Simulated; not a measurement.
# States layer by layer in Mg/Al(110)

The density of states of Mg/Al(110), projected onto the atoms of each layer (PBE, 4 × 5 k-points in the plane). Symbols along the top name the layers, the dashed line is the Fermi level. The brightest or darkest 1 % of values share one colour.

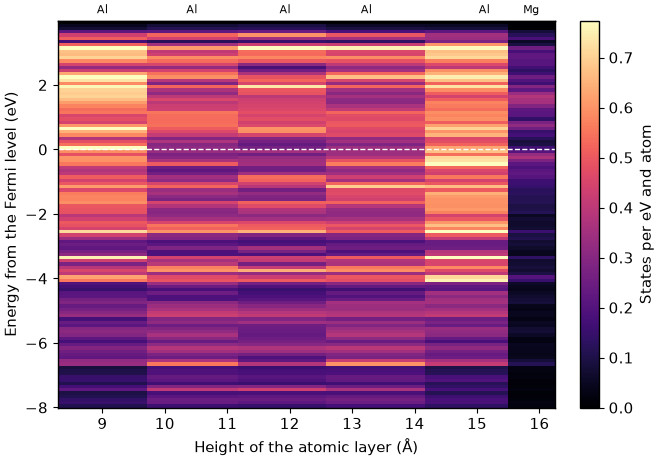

Within 1 eV of the Fermi level the Al layer at 15.1 Å has the most states, 0.58 per eV and atom, and the Mg layer at 15.9 Å the fewest, 0.21. There is one Mg atom to 23.2 Å² of surface. Mg sits on the upper face alone. The lower face is bare.

Values given without a source come from calculations.

Cost of the run (relaxation of atoms and DOS, PBE, MgAl10, 22 atoms, k-mesh 4×5×1, cutoff 420 eV): 2.6 min of wall time on 4 threads of Arm Neoverse V2, shared host.
